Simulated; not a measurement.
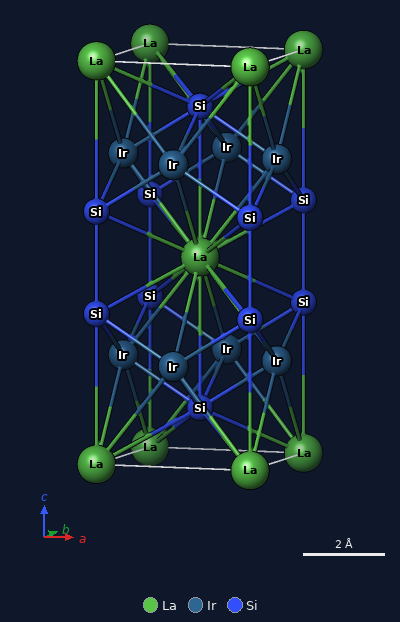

*The structure (ball-and-stick view of the cell 2 times as large as that of the calculation, set on its symmetry axes, seen slightly off an axis).*

# Single-point calculation, with input and output: LaIr$_{2}$Si$_{2}$

System: LaIr$_{2}$Si$_{2}$ (I4/mmm, 5 atoms in the cell).
Method: DFT PBEsol, spin-orbit coupling, plane waves, PAW.

It belongs to a series of runs on one base structure; here: volume × 0.96, atoms carried along. Figures and captions count atoms from 1; the log counts them from 0 in places.

Input:
```yaml
crystal:
  lattice:
    - [-2.0209101969, 2.0209101969, 5.0468673417]
    - [2.0209101969, -2.0209101969, 5.0468673417]
    - [2.0209101969, 2.0209101969, -5.0468673417]
  atoms:
    - { symbol: La, position: [0.0, 0.0, 0.0] }
    - { symbol: Ir, position: [0.75, 0.25, 0.5] }
    - { symbol: Ir, position: [0.25, 0.75, 0.5] }
    - { symbol: Si, position: [0.3733698459, 0.3733698459, 0.0] }
    - { symbol: Si, position: [0.6266301541, 0.6266301541, 0.0] }
basis:
  ecutwfc: 420
  ecutrho_ratio: 4
kpoints:
  mp_grid: { grid: [6, 6, 6] }
hamiltonian:
  xc: pbesol
scf:
  occupations: { method: gaussian, width: 0.05 }
output:
  forces: true
  stress: true
  eigenvalues: true
  populations: true
  hubbard: { sites: [{ species: La, l: f }] }
  topological_invariants: true
magnetization:
  noncollinear: true
  spin_orbit: true
```

Run on 8 threads of Arm Neoverse V1, 24 GiB of memory available, shared host.

Launch command:
```bash
dft run input.yaml --threads 8 --pin off --max-ram 15360MiB --backend cpu --events-out ev --progress --plain --runs-dir out
```

Log:
```
basis.fft_grid_basis auto: the FFT boxes are laid along the combinations [[1, 0, 1], [0, 1, 1], [0, 0, 1]] of the cell's own vectors, 4.042, 4.042 and 5.800 Å long. The dense box has 30×30×40 points. Along the cell's own vectors, as sized, it would have 40×40×40, 1.78 times as many. Of the 16 symmetry operations that the crystal satisfies within crystal.symmetry.tolerance (time reversal apart; of a slab, those that keep its plane) the dense box along the cell's own vectors carries 16, and the one as laid loses 12 of those. basis.fft_grid_basis: typed keeps the cell's own vectors: state it where this run's energies or levels are differenced outside the engine with another run's, or held beside a run that keeps those vectors.
La: projections on atomic orbitals take those of the free atom [Kr 4d10] 4f0 5s2 5p6 5d1 6s2, of charge +0.00 (hamiltonian.pseudopotentials.projection_atoms); the dataset's partial waves leave at most 8.5e-6 of an orbital's norm unspanned inside its sphere
band count auto-derived: 80 (N_el = 53.0; filled up to band 53; 64 without output.topological_invariants, output.pair_interaction, output.eigenstates.de_dk, output.active_space.bands or, under a hybrid functional, output.transmission)
Engine: dft, aarch64-unknown-linux-gnu
Pseudopotentials: kind: paw_fr
Pseudopotential: La, paw_fr, valence charge 11, recommended cutoff 420 eV (normal), La.paw#standard-fr
Pseudopotential: Ir, paw_fr, valence charge 17, recommended cutoff 420 eV (normal), Ir.paw#standard-fr
Pseudopotential: Si, paw_fr, valence charge 4, recommended cutoff 420 eV (normal), Si.paw#standard-fr
Functional definition: PBEsol
  exchange = pbesol_x
  correlation = pbesol_c
non-collinear run that drives no moment, with spin-orbit: no starting moment large enough to seed its density (crystal.atoms[].spin), no starting occupations that ask for one, no magnetisation constraint and no magnetic field, so the semilocal B_xc is pinned to zero
Crystal: 5 atoms, lattice volume = 82.447 Å³
Basis set: ecut = 420 eV, 1637 PW (Γ), FFT grids on a1+a3, a2+a3, a3, exchange–correlation on 60×60×80 points (8 copies of the dense FFT grid, shifted against one another)
Bands: 80, of which v1, the nominal top of the filled ones, is band 53 counted from 1 (52 counted from 0)
Symmetry: 16 space group operations + 16 with time reversal
Magnetic group: BNS 139.532 (UNI 1192), of the structure as read, at distance tolerance 4.4e-5 Å
k-points: 30 of 216
Projection manifold: j_resolved (fully-relativistic pseudo-atomic orbitals)
Non-local potential: La, projectors of the file, l = 0: 3, l = 1: 4, l = 2: 4, l = 3: 6
Non-local potential: Ir, projectors of the file, l = 0: 3, l = 1: 4, l = 2: 4, l = 3: 2
Non-local potential: Si, projectors of the file, l = 0: 2, l = 1: 4, l = 2: 4
PAW form: soft (Blöchl's): semilocal exchange-correlation on the pseudo side does not see the compensation charge
PAW frozen core: La, regenerated for the run's functional, and the local potential with it (the file was generated under x = pbe(κ = 0.804, μ = 0.2195149727645171), c = pbe(β = 0.06672455060314922))
PAW frozen core: Ir, regenerated for the run's functional, and the local potential with it (the file was generated under x = pbe(κ = 0.804, μ = 0.2195149727645171), c = pbe(β = 0.06672455060314922))
PAW frozen core: Si, regenerated for the run's functional, and the local potential with it (the file was generated under x = pbe(κ = 0.804, μ = 0.2195149727645171), c = pbe(β = 0.06672455060314922))
PAW one-centre angular grid: La, 590 points (default); XC on 64 Gauss nodes
PAW one-centre angular grid: Ir, 590 points (default); XC on 64 Gauss nodes
PAW one-centre angular grid: Si, 110 points (default); XC on 64 Gauss nodes
Initial density: superposition of atomic densities (chi_scale 0.1, normalization cell, long waves kept (reshape's long-wave potential 0.00 eV rms))
Initial wavefunctions: pseudopotential atomic-orbital guess
Functional: x = pbesol(κ = 0.804, μ = 0.12345679012345678), c = pbesol(β = 0.046)
SCF iter   1: F=—  HF=-31078.756875 eV  |F-HF|=—  |Δ(HF+E_count)|=         —  Δρ=1.17e-1  dr2=2.80e1  dr2_m=0.00e0 (ungated)  ethr=3.10e-3  |M|=0.00e0 ∫|m|=0.00e0 μB  |m|>n=0.0e0 m-floor=0.0e0 τ_xc=0.0e0  β_m=0.30  ⟨swp⟩=5.6  Hψ=5282  notcnv=0  defer=26
preconditioner: auto → Kerker (q_TF=auto, 2.535 Å⁻¹)  [metal: Δε(μ)=0.027 eV  Ē_g=8.324 eV  σ=0.050 eV  W_gap=0.29  n_scr=32 (ndim 8)  ℏωp=24.2 eV  f_vac=0.000  D(μ)=4.70/eV (n_scr^D=36)]
spin=Noncollinear: Kerker preconditioning applied to the charge; magnetization (m_x, m_y, m_z) channels mix plain (no charge-response kernel on spin).
SCF iter   2: F=—  HF=-31075.838294 eV  |F-HF|=—  |Δ(HF+E_count)|=    2.92e0  Δρ=4.46e-2  dr2=3.16e0  dr2_m=0.00e0 (ungated)  ethr=3.10e-3  |M|=0.00e0 ∫|m|=0.00e0 μB  |m|>n=0.0e0 m-floor=0.0e0 τ_xc=0.0e0  β_m=0.36  ⟨swp⟩=3.2  Hψ=2153  notcnv=0  defer=630
SCF iter   3: F=—  HF=-31075.381255 eV  |F-HF|=—  |Δ(HF+E_count)|=   4.57e-1  Δρ=2.09e-2  dr2=6.11e-1  dr2_m=0.00e0 (ungated)  ethr=3.10e-3  |M|=0.00e0 ∫|m|=0.00e0 μB  |m|>n=0.0e0 m-floor=0.0e0 τ_xc=0.0e0  β_m=0.50  ⟨swp⟩=3.0  Hψ=1507  notcnv=0  defer=636
SCF iter   4: F=—  HF=-31075.255970 eV  |F-HF|=—  |Δ(HF+E_count)|=   1.25e-1  Δρ=7.80e-3  dr2=7.84e-2  dr2_m=0.00e0 (ungated)  ethr=1.15e-3  |M|=0.00e0 ∫|m|=0.00e0 μB  |m|>n=0.0e0 m-floor=0.0e0 τ_xc=0.0e0  β_m=0.68  ⟨swp⟩=2.3  Hψ=1415  notcnv=0  defer=660
SCF iter   5: F=—  HF=-31075.226899 eV  |F-HF|=—  |Δ(HF+E_count)|=   2.91e-2  Δρ=1.55e-3  dr2=2.59e-3  dr2_m=0.00e0 (ungated)  ethr=1.48e-4  |M|=0.00e0 ∫|m|=0.00e0 μB  |m|>n=0.0e0 m-floor=0.0e0 τ_xc=0.0e0  β_m=0.84  ⟨swp⟩=2.1  Hψ=1484  notcnv=0  defer=660
SCF iter   6: F=—  HF=-31075.226465 eV  |F-HF|=—  |Δ(HF+E_count)|=   4.33e-4  Δρ=3.84e-4  dr2=3.35e-4  dr2_m=0.00e0 (ungated)  ethr=4.88e-6  |M|=0.00e0 ∫|m|=0.00e0 μB  |m|>n=0.0e0 m-floor=0.0e0 τ_xc=0.0e0  β_m=0.92  ⟨swp⟩=2.0  Hψ=1707  notcnv=0  defer=660
SCF iter   7: F=—  HF=-31075.226400 eV  |F-HF|=—  |Δ(HF+E_count)|=   6.56e-5  Δρ=1.88e-4  dr2=5.48e-5  dr2_m=0.00e0 (ungated)  ethr=6.32e-7  |M|=0.00e0 ∫|m|=0.00e0 μB  |m|>n=0.0e0 m-floor=0.0e0 τ_xc=0.0e0  β_m=0.96  ⟨swp⟩=2.5  Hψ=1204  notcnv=0  defer=660
SCF iter   8: F=—  HF=-31075.226381 eV  |F-HF|=—  |Δ(HF+E_count)|=   1.88e-5  Δρ=6.54e-5  dr2=7.89e-6  dr2_m=0.00e0 (ungated)  ethr=1.03e-7  |M|=0.00e0 ∫|m|=0.00e0 μB  |m|>n=0.0e0 m-floor=0.0e0 τ_xc=0.0e0  β_m=0.98  ⟨swp⟩=2.3  Hψ=1687  notcnv=0  defer=660
SCF iter   9: F=—  HF=-31075.226379 eV  |F-HF|=—  |Δ(HF+E_count)|=   1.89e-6  Δρ=2.66e-5  dr2=1.37e-6  dr2_m=0.00e0 (ungated)  ethr=1.49e-8  |M|=0.00e0 ∫|m|=0.00e0 μB  |m|>n=0.0e0 m-floor=0.0e0 τ_xc=0.0e0  β_m=0.95  ⟨swp⟩=2.3  Hψ=1523  notcnv=0  defer=660
SCF iter  10: F=-31075.226379 eV  HF=-31075.226379 eV  |F-HF|=2.11e-9  |Δ(HF+E_count)|=   3.78e-7  Δρ=2.50e-6  dr2=5.47e-9  dr2_m=0.00e0 (ungated)  ethr=1.89e-10  |M|=0.00e0 ∫|m|=0.00e0 μB  |m|>n=0.0e0 m-floor=0.0e0 τ_xc=0.0e0  ⟨swp⟩=11.0  Hψ=7247  notcnv=0
Converged-ψ floor refinement (derivative, response, wavefunction or occupation consumer): ⟨swp⟩=6.9  Hψ=9335  notcnv=0
SCF 1 converged in 10 iterations: F = -31075.226379 eV  dr2 = 5.47e-9
  greatest PAW one-centre occupation: 1.000 electrons in one spin orbital (limit 2), on the Ir atom at site 2 (counted from 0), in its partial waves of l = 0
```

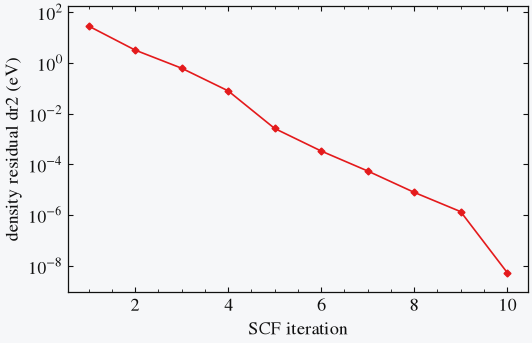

*Convergence of the self-consistent field: density residual dr2 against the SCF iteration.*

The residual falls at every step.

```
SCF converged after 10 iterations
Magnetization: |M| = 0.0000 μB,  M = (+0.0000, +0.0000, +0.0000) μB
Absolute magnetization: 0.0000 μB (∫|m|)
  site 0: m = (+0.0000, +0.0000, +0.0000) μB, |m| = 0.0000 μB  (R = 1.29 Å)
  site 1: m = (+0.0000, +0.0000, +0.0000) μB, |m| = 0.0000 μB  (R = 0.98 Å)
  site 2: m = (+0.0000, +0.0000, +0.0000) μB, |m| = 0.0000 μB  (R = 0.98 Å)
  site 3: m = (+0.0000, +0.0000, +0.0000) μB, |m| = 0.0000 μB  (R = 0.98 Å)
  site 4: m = (+0.0000, +0.0000, +0.0000) μB, |m| = 0.0000 μB  (R = 0.98 Å)
Free energy (F): -31075.226379 eV
Harris-Foulkes:  -31075.226379 eV  (|F-HF|=2.11e-9)
Internal energy: -31075.222301 eV  (E = F + TS)
E sigma→0 (E₀):  -31075.224340 eV
Entropy (-TS):   -0.004078 eV (-0.816 meV/atom)
Fermi energy:    17.454155 eV
--- Per-component energies (eV) ---
  E_band       = -338.787970
  E_kinetic    = 1535.800071
  E_local      = -4159.365989  (includes V_loc(G=0)·N_el)
  E_nonlocal   = 283.325165
  E_hartree    = 1693.656913
  E_xc         = -788.729898
  E_vxc        = -851.021101  (∫ρ·V_xc dr)
  E_paw        = -24559.555443  (= ΣΔE_a)
  E_vpaw       = -534.836733  (= ΣTr[D̂ρ^β])
  E_aug_tail   = 0.000170  (compensation charges beyond the density's cutoff)
  E_ewald      = -5081.127829
  E_core_change = 0.774540  (= ΣΔE_core)
  E_smearing   = -0.004078  (= −TS)
  E_closure    = 0.000000  (closes the sum)
  Σ components = -31075.226379   (vs F -31075.226379, Δ=0.00e0)
--- Forces (eV/Å), atoms counted from 1 ---
  atom   1  La    -0.00000000     0.00000000     0.00000000
  atom   2  Ir     0.00000000    -0.00000000     0.00000000
  atom   3  Ir     0.00000000     0.00000000     0.00000000
  atom   4  Si    -0.00000000     0.00000000     0.51725021
  atom   5  Si     0.00000000     0.00000000    -0.51725021
  max |Σ_I F_I| component: 1.11e-16 eV/Å
--- Stress (GPa, compression-positive) ---
        9.256703       0.000000       0.000000
        0.000000       9.256703      -0.000000
       -0.000000       0.000000       8.175617
  P = ⅓ Tr σ = 8.8963 GPa (88.963 kbar)
--- Band table (eV; the first three rows and the last of 30) ---
  k-point 0: bands = ["-74.9170", "-74.9170", "-74.8947", "-74.8947", "-41.9002", "-41.9002", "-41.8279", "-41.8279", "-28.5503", "-28.5503", "-28.2934", "-28.2934", "-28.2495", "-28.2495", "-28.2421", "-28.2421", "-14.4768", "-14.4768", "-0.0083", "-0.0083", "2.2627", "2.2627", "2.4391", "2.4391", "5.7102", "5.7102", "8.5069", "8.5069", "10.2609", "10.2609", "11.5610", "11.5610", "11.9850", "11.9850", "12.2092", "12.2092", "14.2324", "14.2324", "14.3367", "14.3367", "14.4698", "14.4698", "14.6741", "14.6741", "15.3509", "15.3509", "15.7412", "15.7412", "16.2625", "16.2625", "16.3884", "16.3884", "16.5798", "16.5798", "18.0162", "18.0162", "18.9460", "18.9460", "19.0297", "19.0297", "20.1108", "20.1108", "20.2391", "20.2391", "20.2771", "20.2771", "20.5530", "20.5530", "20.5918", "20.5918", "20.6688", "20.6688", "21.7536", "21.7536", "21.7683", "21.7683", "21.8993", "21.8993", "22.4064", "22.4064"]
  k-point 1: bands = ["-74.9142", "-74.9142", "-74.8975", "-74.8975", "-41.8914", "-41.8914", "-41.8371", "-41.8371", "-28.5178", "-28.5178", "-28.3031", "-28.3031", "-28.2844", "-28.2844", "-28.2352", "-28.2352", "-14.4581", "-14.4581", "-0.0717", "-0.0717", "2.1796", "2.1796", "2.2724", "2.2724", "6.4465", "6.4465", "8.7341", "8.7341", "10.6796", "10.6796", "11.5024", "11.5024", "12.1737", "12.1737", "12.5251", "12.5251", "12.9115", "12.9115", "13.2457", "13.2457", "14.5469", "14.5469", "15.0301", "15.0301", "15.2276", "15.2276", "15.4106", "15.4106", "15.7869", "15.7869", "16.2957", "16.2957", "16.7110", "16.7110", "17.7785", "17.7785", "18.4223", "18.4223", "19.5018", "19.5018", "20.1538", "20.1538", "20.2732", "20.2732", "20.3096", "20.3096", "20.4636", "20.4636", "20.5316", "20.5316", "20.5581", "20.5581", "21.7853", "21.7853", "22.2019", "22.2019", "22.5670", "22.5670", "22.7360", "22.7360"]
  k-point 2: bands = ["-74.9086", "-74.9086", "-74.9030", "-74.9030", "-41.8738", "-41.8738", "-41.8557", "-41.8557", "-28.4747", "-28.4747", "-28.4114", "-28.4114", "-28.2430", "-28.2430", "-28.2183", "-28.2183", "-14.4216", "-14.4216", "-0.1760", "-0.1760", "1.9823", "1.9823", "2.1831", "2.1831", "7.5601", "7.5601", "9.1055", "9.1055", "10.2167", "10.2167", "10.8802", "10.8802", "12.5205", "12.5205", "12.8178", "12.8178", "13.2243", "13.2243", "13.3740", "13.3740", "13.9018", "13.9018", "14.2597", "14.2597", "14.9114", "14.9114", "15.2129", "15.2129", "15.5309", "15.5309", "15.8507", "15.8507", "16.9899", "16.9899", "18.1933", "18.1933", "18.5822", "18.5822", "19.9063", "19.9063", "19.9960", "19.9960", "20.0834", "20.0834", "20.1941", "20.1941", "20.3643", "20.3643", "20.4353", "20.4353", "20.4929", "20.4929", "21.5706", "21.5706", "22.0739", "22.0739", "22.6877", "22.6877", "22.9588", "22.9588"]
  k-point 29: bands = ["-74.9170", "-74.9170", "-74.8947", "-74.8947", "-41.9002", "-41.9002", "-41.8279", "-41.8279", "-28.5503", "-28.5503", "-28.2933", "-28.2933", "-28.2495", "-28.2495", "-28.2425", "-28.2425", "-14.4689", "-14.4689", "-0.0648", "-0.0648", "2.0470", "2.0470", "2.4677", "2.4677", "7.0864", "7.0864", "7.3625", "7.3625", "10.7685", "10.7685", "11.5524", "11.5524", "11.5862", "11.5862", "11.8669", "11.8669", "12.7975", "12.7975", "13.5539", "13.5539", "14.1408", "14.1408", "14.1545", "14.1545", "16.2074", "16.2074", "16.9851", "16.9851", "17.1325", "17.1325", "17.2033", "17.2033", "18.0074", "18.0074", "19.0986", "19.0986", "19.5529", "19.5529", "19.8147", "19.8147", "19.9376", "19.9376", "19.9737", "19.9737", "20.0932", "20.0932", "20.3387", "20.3387", "20.7815", "20.7815", "20.8232", "20.8232", "21.6215", "21.6215", "21.6566", "21.6566", "21.6816", "21.6816", "22.1070", "22.1070"]
--- Löwdin populations: 5 sites ---
  site symbol       q [e]
     0     La     11.1393
     1     Ir     16.5994
     2     Ir     16.5994
     3     Si      4.0795
     4     Si      4.0795
  spilling = 0.009487 (of n_electrons = 53.000000)
--- Occupation matrices: 1 shell (Löwdin-built; ε = 2.00e-2, provisional) ---
  La0 f_4F: site group D4h (4/mmm)
  La0 f_4F spinor Tr n = 0.2498  λ = 0.011 0.011 0.012 0.012 0.013 0.013 0.015 0.015 0.025 0.025 0.025 0.025 0.025 0.025  [14× z3 0.14 E3/2u(0.57)]
  Tr n, λ and their labels are of the run-group-symmetrised matrices; stabiliser: 32 of 32 elements of G0×{1,Θ} (closed), max defect 9.1e-17 at τ = 4.2e-3
--- Topological invariants of the lowest 53 bands, as many as the electrons (of this functional, at the state reached) ---
  no Z2 indices: the filled and the empty bands touch
  bands 53 and 54 are not found separated in these cells of the mesh, within one of each symmetry-equivalent set of those that the search began with, neighbours on one line: 63
    smallest gap kept 0 eV, known to 3.3e-4 eV, at k = (0.3333, 0.5000, 0.3333) in reciprocal vectors, cells: 63
  smallest direct gap kept (no minimum is searched for): 0 eV, known to 3.3e-4 eV, at k = (0.0000, 0.0000, 0.0000) in reciprocal vectors
  plane       ν
  k1 = 0      –   in a cell that reaches it, or an image of one, bands 53 and 54 touch: smallest gap kept 0 eV, known to 3.3e-4 eV, at k = (0.0000, 0.0000, 0.0000) in reciprocal vectors
  k1 = 1/2    –   in a cell that reaches it, or an image of one, bands 53 and 54 touch: smallest gap kept 0 eV, known to 3.3e-4 eV, at k = (0.0000, 0.5000, 0.0000) in reciprocal vectors
  k2 = 0      –   in a cell that reaches it, or an image of one, bands 53 and 54 touch: smallest gap kept 0 eV, known to 3.3e-4 eV, at k = (0.0000, 0.0000, 0.0000) in reciprocal vectors
  k2 = 1/2    –   in a cell that reaches it, or an image of one, bands 53 and 54 touch: smallest gap kept 0 eV, known to 3.3e-4 eV, at k = (0.0000, 0.5000, 0.0000) in reciprocal vectors
  k3 = 0      –   in a cell that reaches it, or an image of one, bands 53 and 54 touch: smallest gap kept 0 eV, known to 3.3e-4 eV, at k = (0.0000, 0.0000, 0.0000) in reciprocal vectors
  k3 = 1/2    –   in a cell that reaches it, or an image of one, bands 53 and 54 touch: smallest gap kept 0 eV, known to 3.3e-4 eV, at k = (0.0000, 0.0000, 0.5000) in reciprocal vectors
```

File populations.tsv:
```
# site	symbol	l	j	q
# orbitals = lowdin
# n_electrons = 53.000000
# spilling = 0.009487
# projection_atom_La: [Kr 4d10] 4f0 5s2 5p6 5d1 6s2
0	La	0_5S	0.5	1.930244
0	La	0_6S	0.5	0.484938
0	La	1_5P	0.5	1.989266
0	La	1_5P	1.5	3.962828
0	La	2_5D	1.5	1.048900
0	La	2_5D	2.5	1.473309
0	La	3_4F	2.5	0.114748
0	La	3_4F	3.5	0.135023
1	Ir	0_5S	0.5	1.965534
1	Ir	0_6S	0.5	0.634971
1	Ir	1_5P	0.5	1.996263
1	Ir	1_5P	1.5	3.986947
1	Ir	2_5D	1.5	3.363178
1	Ir	2_5D	2.5	4.652553
2	Ir	0_5S	0.5	1.965534
2	Ir	0_6S	0.5	0.634971
2	Ir	1_5P	0.5	1.996263
2	Ir	1_5P	1.5	3.986947
2	Ir	2_5D	1.5	3.363178
2	Ir	2_5D	2.5	4.652553
3	Si	0_3S	0.5	1.217820
3	Si	1_3P	0.5	0.945749
3	Si	1_3P	1.5	1.915960
4	Si	0_3S	0.5	1.217820
4	Si	1_3P	0.5	0.945749
4	Si	1_3P	1.5	1.915960
```

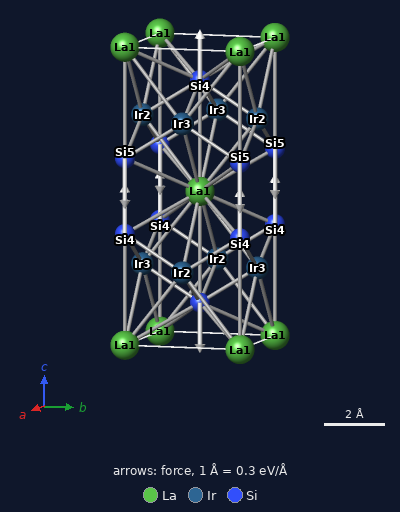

*Forces on the atoms as white arrows (ball-and-stick view of the cell 2 times as large as that of the calculation, set on its symmetry axes, seen slightly off an axis; atoms are numbered from 1 in the order of the input).*

The largest act on Si4, Si5 (0.52 eV/Å). The geometry is not a stationary point of this energy.

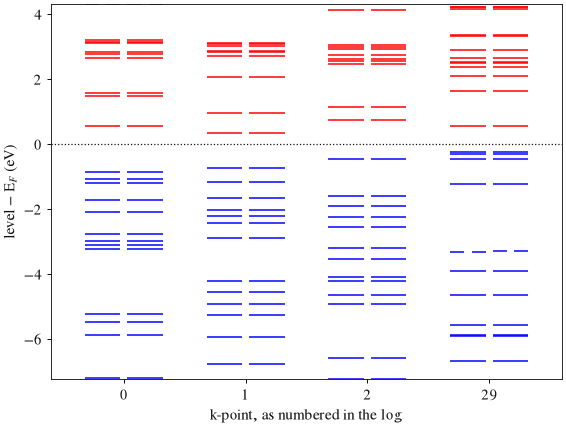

*Kohn–Sham levels near the Fermi level (dotted) at the few k-points that the log prints; levels within 0.02 eV of each other stand side by side.*

The system is metallic on the full mesh.

Results in brief:

| quantity | value |
| --- | --- |
| outcome | converged |
| space group (tolerance 0.01 Å) | I4/mmm (139) |
| electrons treated | 53 |
| free energy | −31075.2264 eV |
| Fermi energy | 17.454 eV |
| gap on the k-point mesh | none (metallic) |
| net moment of the cell | 0.00 μB |
| integrated absolute moment | 0.00 μB |
| pressure | 8.90 GPa |
| largest force (length of the vector) | 0.517 eV/Å |
| wall time | 14 s (CPU time 93 s) |
| peak memory | 1.3 GiB |

Remarks:

The cell is under a pressure of 8.9 GPa at this level, so it is not at its equilibrium volume.
